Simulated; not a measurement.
# HfSiH5Cl2O2F: molecular dynamics (part 1 of 5)

HfSiH5Cl2O2F, computed with RHF/def2-SVP.

It belongs to a series of runs on one base structure; here: dynamics from the highest image of the converged band. Figures and captions count atoms from 1; the log counts them from 0 in places.

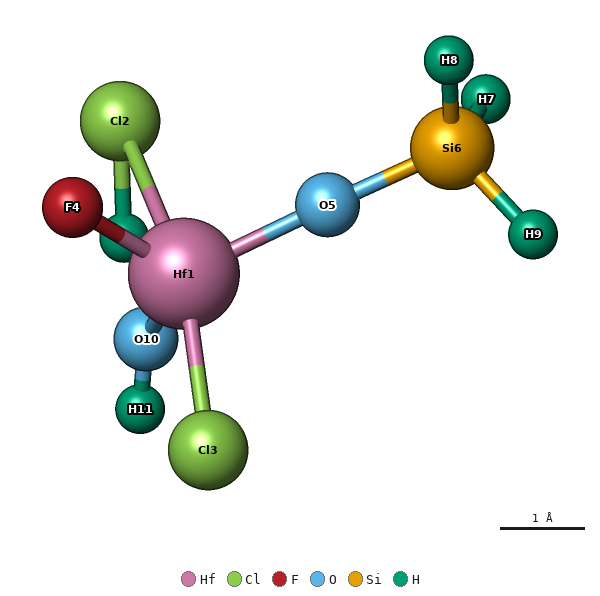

*The starting structure (ball-and-stick view, seen at a tilt; atoms are numbered from 1 in the order of the input). Sticks mark near contacts.*

Bond lengths as drawn: Cl–H 1.44 Å, Cl–Hf 2.39 to 2.85 Å, F–Hf 1.91 Å, Hf–O 1.93 to 2.07 Å, H–O 0.95 Å, H–Si 1.48 Å and O–Si 1.66 Å.

Input file
```yaml
crystal:
  periodic: [false, false, false]
  atoms:
    - { symbol: Hf, position_ang: [0.322975, -0.580994, 0.158909] }
    - { symbol: Cl, position_ang: [-0.059226, -0.238592, 2.958838] }
    - { symbol: Cl, position_ang: [1.512916, -1.008856, -1.87245] }
    - { symbol: F, position_ang: [-0.119792, 1.270333, -0.044373] }
    - { symbol: O, position_ang: [-1.206197, -1.747335, 0.033457] }
    - { symbol: Si, position_ang: [-2.502771, -2.771196, -0.091901] }
    - { symbol: H, position_ang: [-2.683234, -3.489941, 1.187388] }
    - { symbol: H, position_ang: [-3.719592, -1.99152, -0.399804] }
    - { symbol: H, position_ang: [-2.250427, -3.747571, -1.172821] }
    - { symbol: O, position_ang: [1.854218, -1.201869, 1.405157] }
    - { symbol: H, position_ang: [2.724802, -1.566832, 1.339442] }
    - { symbol: H, position_ang: [1.173626, -0.829827, 2.499659] }
basis:
  gaussian: { orbitals: def2-SVP }
hamiltonian:
  xc: hf
md:
  timestep: 0.5
  n_steps: 200
  ensemble: nve
  temperature: 100.0
  initial_velocities: maxwell_boltzmann
  seed: 6931
```

Run on 4 threads of Intel Xeon (Granite Rapids), 32 GiB of memory available, shared host.

Launched with:
```bash
dft run input.yaml --threads 4 --pin off --max-ram 5120MiB --backend cpu --events-out ev --progress --plain --runs-dir out
```

Output
```
Engine: dft, x86_64-unknown-linux-gnu
Functional definition: HF
  exchange = exact_x
  correlation = 0
1547 factors; integrals over basis functions are off by at most 3.8e-4 eV
mean field evaluation 1: about -41007.8718 eV, gradient 5.7e1 eV
mean field evaluation 2: about -41007.9822 eV, gradient 5.7e1 eV
mean field evaluation 4: about -41014.4159 eV, gradient 3.4e0 eV
mean field evaluation 8: about -41014.4802 eV, gradient 3.6e-1 eV
mean field -41014.48058653 eV, -1507.2543609414 hartree, gradient 8.6e-6 eV, S^2 0.000000; 0 other end points of the search recorded, 0 dependent functions left out
the calculation of the forces begins
reference -41014.48058653 eV, -1507.2543609414 hartree; 45, 45 occupied and 108, 108 virtual orbitals, 1547 factors
md step     0: t =     0.00 fs  T =   100.0 K  F+E_penalty+E_count = -41014.48058653 eV  E_kin = 0.129260 eV  conserved = -41014.35132653 eV  (43 SCF iters)
these checks for a lower state are left out or cut short: starts, cluster_reference, orbital_swaps, neighbouring_geometries, increment
1547 factors; integrals over basis functions are off by at most 3.9e-4 eV
mean field evaluation 16: about -41014.2692 eV, gradient 3.1e0 eV
mean field -41014.47878307 eV, -1507.2542946657 hartree, gradient 1.0e-5 eV, S^2 0.000000; 0 other end points of the search recorded, 0 dependent functions left out
the calculation of the forces begins
reference -41014.47878307 eV, -1507.2542946657 hartree; 45, 45 occupied and 108, 108 virtual orbitals, 1547 factors
md step     1: t =     0.50 fs  T =    98.6 K  F+E_penalty+E_count = -41014.47878307 eV  E_kin = 0.127510 eV  conserved = -41014.35127352 eV  (39 SCF iters)
[... from here on the SCF iterations and repeated set-up lines of each step are left out, up to the last step ...]
md step     2: t =     1.00 fs  T =    95.1 K  F+E_penalty+E_count = -41014.47411935 eV  E_kin = 0.122987 eV  conserved = -41014.35113215 eV  (40 SCF iters)
md step     3: t =     1.50 fs  T =    91.1 K  F+E_penalty+E_count = -41014.46877753 eV  E_kin = 0.117797 eV  conserved = -41014.35098015 eV  (41 SCF iters)
md step     4: t =     2.00 fs  T =    88.3 K  F+E_penalty+E_count = -41014.46508818 eV  E_kin = 0.114183 eV  conserved = -41014.35090506 eV  (40 SCF iters)
md step     5: t =     2.50 fs  T =    87.6 K  F+E_penalty+E_count = -41014.46421261 eV  E_kin = 0.113274 eV  conserved = -41014.35093812 eV  (41 SCF iters)
md step     6: t =     3.00 fs  T =    88.7 K  F+E_penalty+E_count = -41014.46567190 eV  E_kin = 0.114641 eV  conserved = -41014.35103089 eV  (41 SCF iters)
md step     7: t =     3.50 fs  T =    90.5 K  F+E_penalty+E_count = -41014.46806516 eV  E_kin = 0.116967 eV  conserved = -41014.35109841 eV  (40 SCF iters)
md step     8: t =     4.00 fs  T =    92.3 K  F+E_penalty+E_count = -41014.47035654 eV  E_kin = 0.119275 eV  conserved = -41014.35108185 eV  (40 SCF iters)
md step     9: t =     4.50 fs  T =    94.2 K  F+E_penalty+E_count = -41014.47277520 eV  E_kin = 0.121793 eV  conserved = -41014.35098259 eV  (41 SCF iters)
md step    10: t =     5.00 fs  T =    97.5 K  F+E_penalty+E_count = -41014.47682481 eV  E_kin = 0.125977 eV  conserved = -41014.35084747 eV  (40 SCF iters)
md step    11: t =     5.50 fs  T =   103.6 K  F+E_penalty+E_count = -41014.48459147 eV  E_kin = 0.133858 eV  conserved = -41014.35073324 eV  (40 SCF iters)
md step    12: t =     6.00 fs  T =   113.9 K  F+E_penalty+E_count = -41014.49786881 eV  E_kin = 0.147191 eV  conserved = -41014.35067813 eV  (39 SCF iters)
md step    13: t =     6.50 fs  T =   129.1 K  F+E_penalty+E_count = -41014.51755514 eV  E_kin = 0.166865 eV  conserved = -41014.35068987 eV  (39 SCF iters)
md step    14: t =     7.00 fs  T =   149.2 K  F+E_penalty+E_count = -41014.54354219 eV  E_kin = 0.192794 eV  conserved = -41014.35074813 eV  (39 SCF iters)
md step    15: t =     7.50 fs  T =   173.5 K  F+E_penalty+E_count = -41014.57506669 eV  E_kin = 0.224244 eV  conserved = -41014.35082248 eV  (40 SCF iters)
md step    16: t =     8.00 fs  T =   201.4 K  F+E_penalty+E_count = -41014.61123904 eV  E_kin = 0.260330 eV  conserved = -41014.35090929 eV  (39 SCF iters)
md step    17: t =     8.50 fs  T =   232.2 K  F+E_penalty+E_count = -41014.65118494 eV  E_kin = 0.300104 eV  conserved = -41014.35108088 eV  (39 SCF iters)
md step    18: t =     9.00 fs  T =   264.3 K  F+E_penalty+E_count = -41014.69308630 eV  E_kin = 0.341574 eV  conserved = -41014.35151225 eV  (38 SCF iters)
md step    19: t =     9.50 fs  T =   293.5 K  F+E_penalty+E_count = -41014.73181762 eV  E_kin = 0.379409 eV  conserved = -41014.35240880 eV  (38 SCF iters)
md step    20: t =    10.00 fs  T =   311.5 K  F+E_penalty+E_count = -41014.75641469 eV  E_kin = 0.402672 eV  conserved = -41014.35374284 eV  (39 SCF iters)
md step    21: t =    10.50 fs  T =   306.7 K  F+E_penalty+E_count = -41014.75131416 eV  E_kin = 0.396475 eV  conserved = -41014.35483915 eV  (38 SCF iters)
md step    22: t =    11.00 fs  T =   272.7 K  F+E_penalty+E_count = -41014.70686068 eV  E_kin = 0.352542 eV  conserved = -41014.35431888 eV  (38 SCF iters)
md step    23: t =    11.50 fs  T =   221.9 K  F+E_penalty+E_count = -41014.63819153 eV  E_kin = 0.286769 eV  conserved = -41014.35142277 eV  (39 SCF iters)
md step    24: t =    12.00 fs  T =   188.9 K  F+E_penalty+E_count = -41014.59243560 eV  E_kin = 0.244214 eV  conserved = -41014.34822205 eV  (40 SCF iters)
md step    25: t =    12.50 fs  T =   207.5 K  F+E_penalty+E_count = -41014.61669185 eV  E_kin = 0.268270 eV  conserved = -41014.34842174 eV  (39 SCF iters)
md step    26: t =    13.00 fs  T =   275.0 K  F+E_penalty+E_count = -41014.70760583 eV  E_kin = 0.355470 eV  conserved = -41014.35213629 eV  (39 SCF iters)
md step    27: t =    13.50 fs  T =   351.8 K  F+E_penalty+E_count = -41014.81030414 eV  E_kin = 0.454690 eV  conserved = -41014.35561435 eV  (40 SCF iters)
md step    28: t =    14.00 fs  T =   397.2 K  F+E_penalty+E_count = -41014.86992483 eV  E_kin = 0.513462 eV  conserved = -41014.35646251 eV  (40 SCF iters)
md step    29: t =    14.50 fs  T =   396.8 K  F+E_penalty+E_count = -41014.86809964 eV  E_kin = 0.512849 eV  conserved = -41014.35525056 eV  (40 SCF iters)
md step    30: t =    15.00 fs  T =   359.7 K  F+E_penalty+E_count = -41014.81835580 eV  E_kin = 0.464950 eV  conserved = -41014.35340565 eV  (40 SCF iters)
md step    31: t =    15.50 fs  T =   305.2 K  F+E_penalty+E_count = -41014.74629475 eV  E_kin = 0.394513 eV  conserved = -41014.35178131 eV  (40 SCF iters)
md step    32: t =    16.00 fs  T =   251.8 K  F+E_penalty+E_count = -41014.67612627 eV  E_kin = 0.325519 eV  conserved = -41014.35060703 eV  (40 SCF iters)
md step    33: t =    16.50 fs  T =   213.7 K  F+E_penalty+E_count = -41014.62617143 eV  E_kin = 0.276292 eV  conserved = -41014.34987982 eV  (39 SCF iters)
md step    34: t =    17.00 fs  T =   200.5 K  F+E_penalty+E_count = -41014.60857983 eV  E_kin = 0.259122 eV  conserved = -41014.34945739 eV  (40 SCF iters)
md step    35: t =    17.50 fs  T =   217.2 K  F+E_penalty+E_count = -41014.63012873 eV  E_kin = 0.280731 eV  conserved = -41014.34939751 eV  (39 SCF iters)
md step    36: t =    18.00 fs  T =   264.5 K  F+E_penalty+E_count = -41014.69164597 eV  E_kin = 0.341830 eV  conserved = -41014.34981608 eV  (40 SCF iters)
md step    37: t =    18.50 fs  T =   336.9 K  F+E_penalty+E_count = -41014.78634260 eV  E_kin = 0.435440 eV  conserved = -41014.35090301 eV  (39 SCF iters)
md step    38: t =    19.00 fs  T =   421.2 K  F+E_penalty+E_count = -41014.89729297 eV  E_kin = 0.544458 eV  conserved = -41014.35283453 eV  (39 SCF iters)
md step    39: t =    19.50 fs  T =   495.2 K  F+E_penalty+E_count = -41014.99561685 eV  E_kin = 0.640142 eV  conserved = -41014.35547493 eV  (39 SCF iters)
md step    40: t =    20.00 fs  T =   530.5 K  F+E_penalty+E_count = -41015.04374856 eV  E_kin = 0.685774 eV  conserved = -41014.35797439 eV  (40 SCF iters)
md step    41: t =    20.50 fs  T =   505.2 K  F+E_penalty+E_count = -41015.01106607 eV  E_kin = 0.652980 eV  conserved = -41014.35808595 eV  (37 SCF iters)
md step    42: t =    21.00 fs  T =   427.6 K  F+E_penalty+E_count = -41014.90650831 eV  E_kin = 0.552731 eV  conserved = -41014.35377711 eV  (39 SCF iters)
md step    43: t =    21.50 fs  T =   351.8 K  F+E_penalty+E_count = -41014.80224164 eV  E_kin = 0.454695 eV  conserved = -41014.34754622 eV  (39 SCF iters)
md step    44: t =    22.00 fs  T =   344.0 K  F+E_penalty+E_count = -41014.79106990 eV  E_kin = 0.444668 eV  conserved = -41014.34640234 eV  (39 SCF iters)
md step    45: t =    22.50 fs  T =   416.0 K  F+E_penalty+E_count = -41014.88950987 eV  E_kin = 0.537742 eV  conserved = -41014.35176759 eV  (40 SCF iters)
md step    46: t =    23.00 fs  T =   512.0 K  F+E_penalty+E_count = -41015.01889465 eV  E_kin = 0.661810 eV  conserved = -41014.35708470 eV  (40 SCF iters)
md step    47: t =    23.50 fs  T =   569.4 K  F+E_penalty+E_count = -41015.09414454 eV  E_kin = 0.735993 eV  conserved = -41014.35815175 eV  (40 SCF iters)
md step    48: t =    24.00 fs  T =   566.7 K  F+E_penalty+E_count = -41015.08864791 eV  E_kin = 0.732473 eV  conserved = -41014.35617456 eV  (39 SCF iters)
md step    49: t =    24.50 fs  T =   518.7 K  F+E_penalty+E_count = -41015.02402917 eV  E_kin = 0.670504 eV  conserved = -41014.35352530 eV  (40 SCF iters)
md step    50: t =    25.00 fs  T =   452.8 K  F+E_penalty+E_count = -41014.93669157 eV  E_kin = 0.585252 eV  conserved = -41014.35143931 eV  (39 SCF iters)
md step    51: t =    25.50 fs  T =   392.5 K  F+E_penalty+E_count = -41014.85755143 eV  E_kin = 0.507374 eV  conserved = -41014.35017780 eV  (39 SCF iters)
md step    52: t =    26.00 fs  T =   353.3 K  F+E_penalty+E_count = -41014.80623234 eV  E_kin = 0.456635 eV  conserved = -41014.34959704 eV  (40 SCF iters)
md step    53: t =    26.50 fs  T =   342.5 K  F+E_penalty+E_count = -41014.79216929 eV  E_kin = 0.442701 eV  conserved = -41014.34946861 eV  (40 SCF iters)
md step    54: t =    27.00 fs  T =   362.0 K  F+E_penalty+E_count = -41014.81758103 eV  E_kin = 0.467934 eV  conserved = -41014.34964751 eV  (39 SCF iters)
md step    55: t =    27.50 fs  T =   409.5 K  F+E_penalty+E_count = -41014.87953335 eV  E_kin = 0.529357 eV  conserved = -41014.35017638 eV  (39 SCF iters)
md step    56: t =    28.00 fs  T =   478.2 K  F+E_penalty+E_count = -41014.96945438 eV  E_kin = 0.618150 eV  conserved = -41014.35130423 eV  (39 SCF iters)
md step    57: t =    28.50 fs  T =   554.4 K  F+E_penalty+E_count = -41015.06991599 eV  E_kin = 0.716577 eV  conserved = -41014.35333900 eV  (39 SCF iters)
md step    58: t =    29.00 fs  T =   615.1 K  F+E_penalty+E_count = -41015.15121723 eV  E_kin = 0.795036 eV  conserved = -41014.35618148 eV  (39 SCF iters)
md step    59: t =    29.50 fs  T =   631.7 K  F+E_penalty+E_count = -41015.17507032 eV  E_kin = 0.816600 eV  conserved = -41014.35847067 eV  (38 SCF iters)
md step    60: t =    30.00 fs  T =   587.8 K  F+E_penalty+E_count = -41015.11701067 eV  E_kin = 0.759728 eV  conserved = -41014.35728273 eV  (38 SCF iters)
md step    61: t =    30.50 fs  T =   507.5 K  F+E_penalty+E_count = -41015.00723709 eV  E_kin = 0.656053 eV  conserved = -41014.35118435 eV  (40 SCF iters)
md step    62: t =    31.00 fs  T =   461.3 K  F+E_penalty+E_count = -41014.94199830 eV  E_kin = 0.596323 eV  conserved = -41014.34567486 eV  (40 SCF iters)
md step    63: t =    31.50 fs  T =   504.7 K  F+E_penalty+E_count = -41015.00058456 eV  E_kin = 0.652311 eV  conserved = -41014.34827396 eV  (40 SCF iters)
md step    64: t =    32.00 fs  T =   611.2 K  F+E_penalty+E_count = -41015.14575597 eV  E_kin = 0.790037 eV  conserved = -41014.35571943 eV  (40 SCF iters)
md step    65: t =    32.50 fs  T =   702.3 K  F+E_penalty+E_count = -41015.26730438 eV  E_kin = 0.907733 eV  conserved = -41014.35957166 eV  (39 SCF iters)
md step    66: t =    33.00 fs  T =   727.5 K  F+E_penalty+E_count = -41015.29866778 eV  E_kin = 0.940302 eV  conserved = -41014.35836552 eV  (39 SCF iters)
md step    67: t =    33.50 fs  T =   690.2 K  F+E_penalty+E_count = -41015.24743724 eV  E_kin = 0.892206 eV  conserved = -41014.35523168 eV  (39 SCF iters)
md step    68: t =    34.00 fs  T =   621.2 K  F+E_penalty+E_count = -41015.15547065 eV  E_kin = 0.802968 eV  conserved = -41014.35250256 eV  (39 SCF iters)
md step    69: t =    34.50 fs  T =   551.2 K  F+E_penalty+E_count = -41015.06315226 eV  E_kin = 0.712426 eV  conserved = -41014.35072667 eV  (40 SCF iters)
md step    70: t =    35.00 fs  T =   501.8 K  F+E_penalty+E_count = -41014.99826980 eV  E_kin = 0.648569 eV  conserved = -41014.34970098 eV  (40 SCF iters)
md step    71: t =    35.50 fs  T =   485.8 K  F+E_penalty+E_count = -41014.97722230 eV  E_kin = 0.627954 eV  conserved = -41014.34926852 eV  (40 SCF iters)
md step    72: t =    36.00 fs  T =   508.4 K  F+E_penalty+E_count = -41015.00670123 eV  E_kin = 0.657158 eV  conserved = -41014.34954277 eV  (40 SCF iters)
md step    73: t =    36.50 fs  T =   565.6 K  F+E_penalty+E_count = -41015.08192678 eV  E_kin = 0.731093 eV  conserved = -41014.35083331 eV  (40 SCF iters)
md step    74: t =    37.00 fs  T =   641.4 K  F+E_penalty+E_count = -41015.18243026 eV  E_kin = 0.829014 eV  conserved = -41014.35341614 eV  (40 SCF iters)
md step    75: t =    37.50 fs  T =   705.8 K  F+E_penalty+E_count = -41015.26929732 eV  E_kin = 0.912298 eV  conserved = -41014.35699977 eV  (39 SCF iters)
md step    76: t =    38.00 fs  T =   721.5 K  F+E_penalty+E_count = -41015.29236493 eV  E_kin = 0.932592 eV  conserved = -41014.35977340 eV  (39 SCF iters)
md step    77: t =    38.50 fs  T =   666.9 K  F+E_penalty+E_count = -41015.22018159 eV  E_kin = 0.861997 eV  conserved = -41014.35818466 eV  (39 SCF iters)
md step    78: t =    39.00 fs  T =   571.7 K  F+E_penalty+E_count = -41015.08989065 eV  E_kin = 0.739029 eV  conserved = -41014.35086152 eV  (40 SCF iters)
md step    79: t =    39.50 fs  T =   519.1 K  F+E_penalty+E_count = -41015.01590253 eV  E_kin = 0.671039 eV  conserved = -41014.34486317 eV  (39 SCF iters)
md step    80: t =    40.00 fs  T =   569.6 K  F+E_penalty+E_count = -41015.08464337 eV  E_kin = 0.736257 eV  conserved = -41014.34838682 eV  (37 SCF iters)
md step    81: t =    40.50 fs  T =   687.9 K  F+E_penalty+E_count = -41015.24568917 eV  E_kin = 0.889221 eV  conserved = -41014.35646839 eV  (40 SCF iters)
md step    82: t =    41.00 fs  T =   786.9 K  F+E_penalty+E_count = -41015.37714435 eV  E_kin = 1.017100 eV  conserved = -41014.36004470 eV  (39 SCF iters)
md step    83: t =    41.50 fs  T =   816.1 K  F+E_penalty+E_count = -41015.41340204 eV  E_kin = 1.054937 eV  conserved = -41014.35846525 eV  (39 SCF iters)
md step    84: t =    42.00 fs  T =   782.1 K  F+E_penalty+E_count = -41015.36615374 eV  E_kin = 1.010914 eV  conserved = -41014.35523969 eV  (40 SCF iters)
md step    85: t =    42.50 fs  T =   716.3 K  F+E_penalty+E_count = -41015.27842357 eV  E_kin = 0.925909 eV  conserved = -41014.35251446 eV  (40 SCF iters)
md step    86: t =    43.00 fs  T =   649.8 K  F+E_penalty+E_count = -41015.19056508 eV  E_kin = 0.839872 eV  conserved = -41014.35069338 eV  (39 SCF iters)
md step    87: t =    43.50 fs  T =   604.5 K  F+E_penalty+E_count = -41015.13100954 eV  E_kin = 0.781389 eV  conserved = -41014.34962095 eV  (39 SCF iters)
md step    88: t =    44.00 fs  T =   593.8 K  F+E_penalty+E_count = -41015.11681154 eV  E_kin = 0.767570 eV  conserved = -41014.34924184 eV  (39 SCF iters)
md step    89: t =    44.50 fs  T =   622.1 K  F+E_penalty+E_count = -41015.15381193 eV  E_kin = 0.804090 eV  conserved = -41014.34972172 eV  (39 SCF iters)
md step    90: t =    45.00 fs  T =   682.9 K  F+E_penalty+E_count = -41015.23408494 eV  E_kin = 0.882733 eV  conserved = -41014.35135222 eV  (39 SCF iters)
md step    91: t =    45.50 fs  T =   756.5 K  F+E_penalty+E_count = -41015.33213391 eV  E_kin = 0.977844 eV  conserved = -41014.35429024 eV  (40 SCF iters)
md step    92: t =    46.00 fs  T =   809.5 K  F+E_penalty+E_count = -41015.40427716 eV  E_kin = 1.046350 eV  conserved = -41014.35792697 eV  (40 SCF iters)
md step    93: t =    46.50 fs  T =   805.3 K  F+E_penalty+E_count = -41015.40088245 eV  E_kin = 1.040944 eV  conserved = -41014.35993805 eV  (39 SCF iters)
md step    94: t =    47.00 fs  T =   732.0 K  F+E_penalty+E_count = -41015.30301062 eV  E_kin = 0.946155 eV  conserved = -41014.35685562 eV  (40 SCF iters)
md step    95: t =    47.50 fs  T =   633.9 K  F+E_penalty+E_count = -41015.16861050 eV  E_kin = 0.819421 eV  conserved = -41014.34918990 eV  (40 SCF iters)
md step    96: t =    48.00 fs  T =   594.5 K  F+E_penalty+E_count = -41015.11393320 eV  E_kin = 0.768444 eV  conserved = -41014.34548952 eV  (40 SCF iters)
md step    97: t =    48.50 fs  T =   651.2 K  F+E_penalty+E_count = -41015.19247612 eV  E_kin = 0.841768 eV  conserved = -41014.35070856 eV  (40 SCF iters)
md step    98: t =    49.00 fs  T =   752.5 K  F+E_penalty+E_count = -41015.32999820 eV  E_kin = 0.972653 eV  conserved = -41014.35734547 eV  (39 SCF iters)
md step    99: t =    49.50 fs  T =   823.4 K  F+E_penalty+E_count = -41015.42333505 eV  E_kin = 1.064317 eV  conserved = -41014.35901821 eV  (38 SCF iters)
md step   100: t =    50.00 fs  T =   834.0 K  F+E_penalty+E_count = -41015.43518808 eV  E_kin = 1.078008 eV  conserved = -41014.35717975 eV  (39 SCF iters)
md step   101: t =    50.50 fs  T =   796.3 K  F+E_penalty+E_count = -41015.38398150 eV  E_kin = 1.029259 eV  conserved = -41014.35472244 eV  (40 SCF iters)
md step   102: t =    51.00 fs  T =   735.6 K  F+E_penalty+E_count = -41015.30342246 eV  E_kin = 0.950782 eV  conserved = -41014.35264078 eV  (40 SCF iters)
md step   103: t =    51.50 fs  T =   675.9 K  F+E_penalty+E_count = -41015.22467110 eV  E_kin = 0.873713 eV  conserved = -41014.35095825 eV  (40 SCF iters)
md step   104: t =    52.00 fs  T =   637.4 K  F+E_penalty+E_count = -41015.17364453 eV  E_kin = 0.823895 eV  conserved = -41014.34974985 eV  (40 SCF iters)
md step   105: t =    52.50 fs  T =   634.1 K  F+E_penalty+E_count = -41015.16893983 eV  E_kin = 0.819641 eV  conserved = -41014.34929852 eV  (39 SCF iters)
md step   106: t =    53.00 fs  T =   670.9 K  F+E_penalty+E_count = -41015.21715373 eV  E_kin = 0.867190 eV  conserved = -41014.34996357 eV  (39 SCF iters)
md step   107: t =    53.50 fs  T =   739.1 K  F+E_penalty+E_count = -41015.30736729 eV  E_kin = 0.955338 eV  conserved = -41014.35202945 eV  (39 SCF iters)
md step   108: t =    54.00 fs  T =   813.9 K  F+E_penalty+E_count = -41015.40744472 eV  E_kin = 1.052020 eV  conserved = -41014.35542431 eV  (40 SCF iters)
md step   109: t =    54.50 fs  T =   857.4 K  F+E_penalty+E_count = -41015.46727994 eV  E_kin = 1.108310 eV  conserved = -41014.35897040 eV  (39 SCF iters)
md step   110: t =    55.00 fs  T =   835.0 K  F+E_penalty+E_count = -41015.43918600 eV  E_kin = 1.079366 eV  conserved = -41014.35982025 eV  (39 SCF iters)
```

Run time: the run behind this (12 atoms in its input) took 4.6 min of wall time on 4 threads of Intel Xeon 6975P-C (Granite Rapids). The machine was shared, so the time is rough. The program was a development build.
